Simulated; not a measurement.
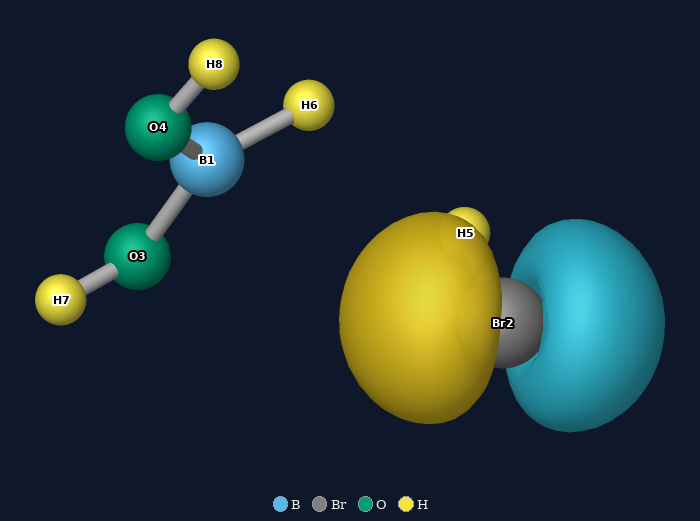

The picture shows: BH$_{3}$O$_{2}$···HBr. The HOMO at ±0.2 Å⁻³ᐟ² (yellow and cyan are the two phases), seen at an oblique angle.

Not at a stationary point (largest force 1.6 eV/Å).

Level of theory: RHF/def2-SVP.

```json
{"atom": "B", "x (Å)": "-0.5895", "y (Å)": "0.2913", "z (Å)": "-0.0135"}
{"atom": "Br", "x (Å)": "2.5800", "y (Å)": "-0.7114", "z (Å)": "-0.4064"}
{"atom": "O", "x (Å)": "-1.3142", "y (Å)": "-0.4293", "z (Å)": "-0.8879"}
{"atom": "O", "x (Å)": "-0.6418", "y (Å)": "-0.0055", "z (Å)": "1.3025"}
{"atom": "H", "x (Å)": "1.7369", "y (Å)": "0.3552", "z (Å)": "-0.9495"}
{"atom": "H", "x (Å)": "0.0661", "y (Å)": "1.1697", "z (Å)": "-0.4363"}
{"atom": "H", "x (Å)": "-1.7672", "y (Å)": "-1.1529", "z (Å)": "-0.4791"}
{"atom": "H", "x (Å)": "-0.0704", "y (Å)": "0.4830", "z (Å)": "1.8702"}
```

Q: Describe this orbital and give its energy.

A: Its weight (Hirshfeld) is mainly on Br2 (about 95 %); largely a lone pair of Br2. Its energy is −11.64 eV.

The run behind this (8 atoms in its input) took 5.7 s of wall time on 2 threads of AMD EPYC 9R45 (Zen 5), with a peak memory of 0.2 GiB. Command: `dft run input.yaml --threads 2 --pin off --max-ram 3072MiB --backend cpu --events-out ev --progress --plain --runs-dir out`. The host was shared with other jobs. The program was a development build.
